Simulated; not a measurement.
# SiO₂, SnO₂ and PbO₂: how the bands change down the column

SiO₂, SnO₂ and PbO₂ in single layers of one structure, each calculated with the PBE functional. They differ in one element alone, Si, Sn and Pb, which stand in one column of the periodic table. Each panel has its zero at its own valence-band top.

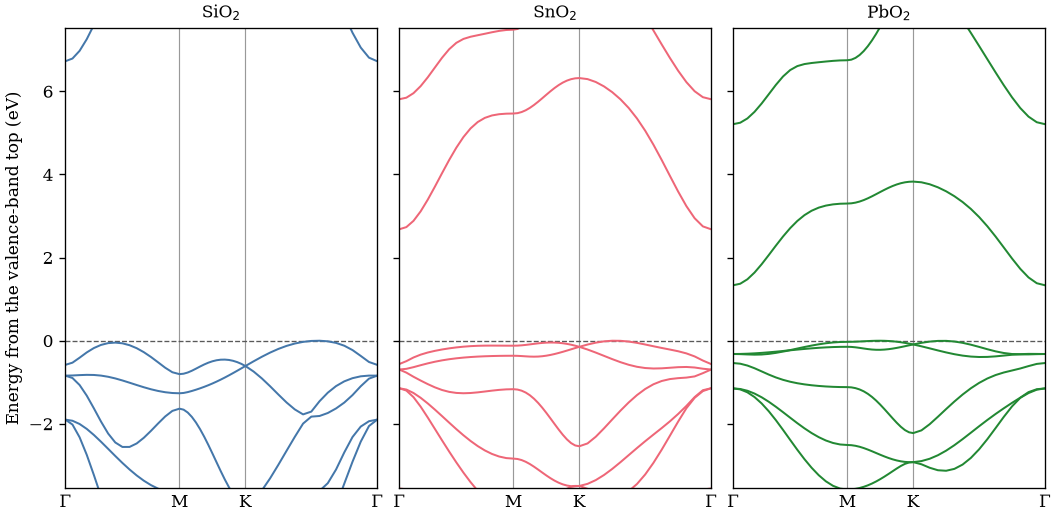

| compound | a (Å) | gap on the path (eV) | kind | valence top | conduction bottom |
| --- | --- | --- | --- | --- | --- |
| SiO₂ | 2.69 | 6.72 | indirect | between Γ and K (about 44 % of the way from Γ) | Γ |
| SnO₂ | 3.22 | 2.68 | indirect | between K and Γ (about 25 % of the way from K) | Γ |
| PbO₂ | 3.40 | 1.33 | indirect | between M and K (about 50 % of the way from M) | Γ |

From SiO₂ to PbO₂ the gap falls at each step, from 6.72 to 1.33 eV. All three gaps are indirect on this path. Spin–orbit coupling is left out, which matters most for the heaviest of them.

Measured cost of the runs behind these results (SCF, bands and DOS, PBE-D3(BJ), 3 atoms, cutoff 420 eV), on shared hosts:

| formula | k-mesh | hardware | wall time |
| --- | --- | --- | --- |
| SiO2 | 24×24×1 | 2 threads of Arm Neoverse V2 | 9 s |
| SnO2 | 18×18×1 | 2 threads of Arm Neoverse V1 | 11 s |
| PbO2 | 18×18×1 | 2 threads of Arm Neoverse N1 | 36 s |
